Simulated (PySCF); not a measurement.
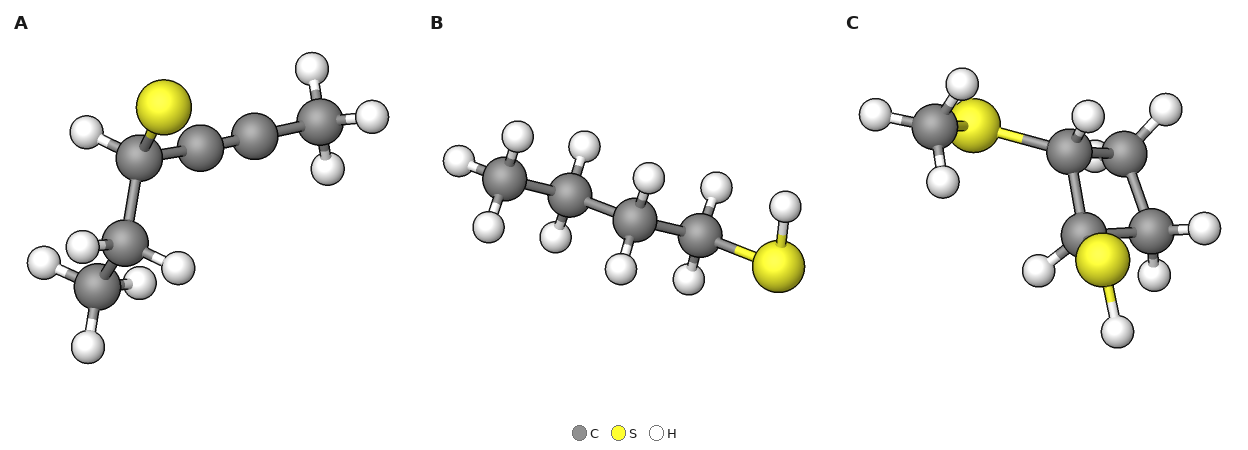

The picture comes from a calculation with PySCF.

```xyz
16
charge -1, multiplicity 1
C     3.0015   -0.4962    0.7799
C     1.7443   -0.2166    0.1051
C     0.7044    0.0083   -0.4535
C    -0.4805    0.3941   -1.1859
S    -0.0782    1.8254   -2.2499
C    -1.6340    0.7357   -0.2352
C    -2.0927   -0.4627    0.5905
H     2.8236   -0.9567    1.7566
H     3.6099   -1.1775    0.1800
H     3.5627    0.4292    0.9288
H    -0.7844   -0.4384   -1.8434
H    -2.4634    1.1173   -0.8369
H    -1.3059    1.5425    0.4262
H    -2.9113   -0.1880    1.2578
H    -1.2660   -0.8427    1.1902
H    -2.4375   -1.2648   -0.0626
```

Which panel shows the molecule in this file?

A. The file holds C6H9S(-), `CC#C[C@H]([S-])CC`.

Cost: 3 timed runs behind this (inputs of 15 to 17 atoms) took 24 to 52 s of wall time each, on one thread (processor not recorded).
